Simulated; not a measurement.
```xyz
5
charge 0, multiplicity 1
Mg   -1.0730    0.6771   -0.5597
B     0.4899   -0.7544    0.2334
I     2.1536    0.1954    1.2009
H    -2.4283    2.0537   -1.2399
H     0.6321   -1.9423    0.2521
```

Geometry: moved along internal coordinates away from the minimum.

Describe the molecule in this file.

It has 5 atoms: 1 boron, 2 hydrogen, 1 iodine and 1 magnesium (BH2IMg). Its SMILES string is `[MgH][BH]I`. Among its groups: B–H bond. All atoms lie on one plane. Coordination: 1 Mg linear; 1 B trigonal planar.

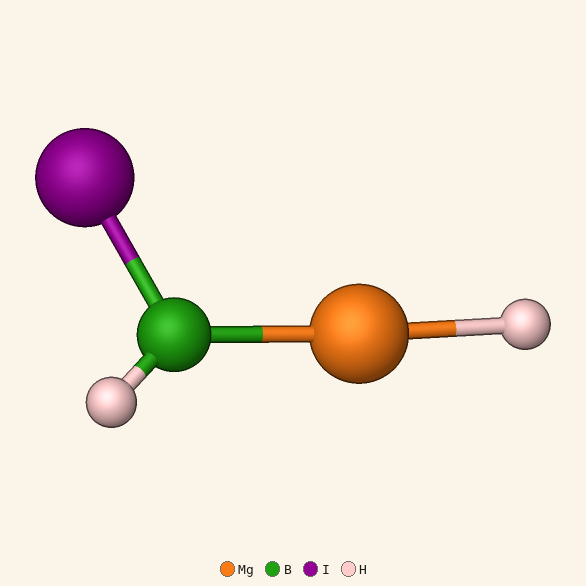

The picture comes from a calculation with the program.

Run time: the run behind this (5 atoms in its input) needed 2.9 s (wall time) on 2 threads (processor not recorded). The program was a development build.
